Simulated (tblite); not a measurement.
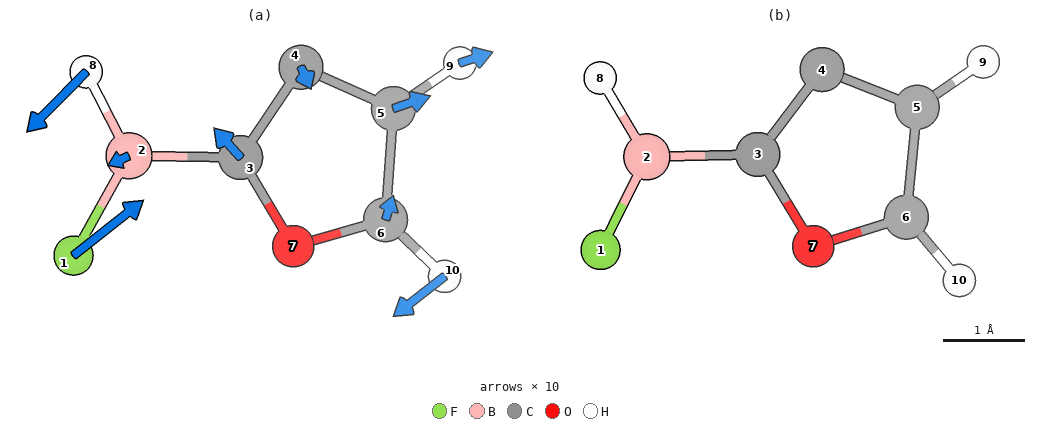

The structure of C4H3BFO (multiplicity 2) before (left) and after (right) a relaxation, at one scale. The blue arrows give the displacements, 10 times their true length.

Style: ball-and-stick. Shown from a free direction.

Method: GFN2-xTB geometry optimisation, gas phase in tblite 0.8.0. 

### What changed between the two?

F1 moves most after the best rigid fit: 0.12 Å. By element the largest moves are F 0.12 Å, H 0.11 Å, C 0.06 Å, B 0.03 Å, O 0.01 Å. Near-neighbour distances that change, for instance: F1–B2 1.451 → 1.318 Å, C3–O7 1.317 → 1.373 Å, B2–H8 1.195 → 1.172 Å, C6–O7 1.315 → 1.332 Å. Among the angles between lasting bonds that change: O7–C6–H10 124.9° → 117.3°, C3–C4–C5 104.6° → 110.4°, B2–C3–C4 125.5° → 131.1°. Over 25 geometry steps the energy falls by 0.439 eV.

Cost: the GFN2-xTB geometry optimisation behind this (10 atoms in its input) took 0.08 s of wall time on one thread of Arm Neoverse V2, with a peak memory of 0.18 GiB. The host was shared with other jobs.
